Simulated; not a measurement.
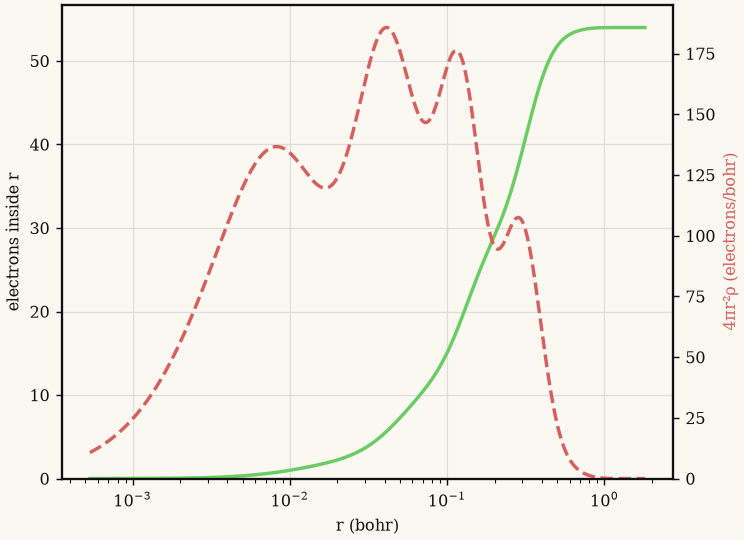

System: Pu⁴⁰⁺ (Z = 94, 54 electrons), configuration [Kr] 4d10 4f7 5p1 (high spin). Computed with the in-house radial solver: scalar-relativistic Kohn-Sham, SCAN, spin-polarised, spherical densities, finite nucleus.

```
Z 94
configuration [Kr] 4d10 4f7 5p1
relativity scalar-relativistic
functional scan,scan
spin polarised
nucleus finite rms 5.8948 fm
c 137.035999084
```

The plot shows the number of electrons inside radius r (solid) and the radial density 4πr²ρ (dashed).

### Describe it and give its main numbers.

The count levels off at 54 electrons. Half of them lie within 0.179 bohr, 90 % within 0.413 bohr and 99 % within 0.647 bohr. The radial density has minima at 0.0167, 0.0732 and 0.210 bohr, where the count stands at 1.8, 10.9 and 30.1; these part the shells that the density resolves.

The run behind this took 0.22 s of wall time on one thread (processor not recorded).
